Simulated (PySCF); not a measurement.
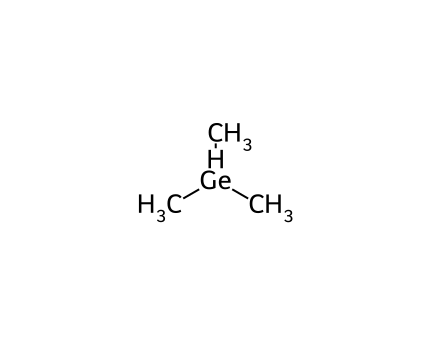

Simulated data, not a measurement (program: PySCF).

Question: Write the SMILES.

Answer: [CH3][GeH]([CH3])[CH3]

Question: Give the formula, hydrogens included.

Answer: C3H10Ge.

Question: An optimisation with PBE0-D3(BJ)/def2-TZVP gave a structure of which point group?

Answer: C3v.

Cost: the PBE0-D3(BJ)/def2-TZVP geometry optimisation behind this (14 atoms in its input) took 2.1 min of wall time on one thread of Intel Xeon Platinum 8488C, with a peak memory of 0.99 GiB. The host was shared, so the time is rough.
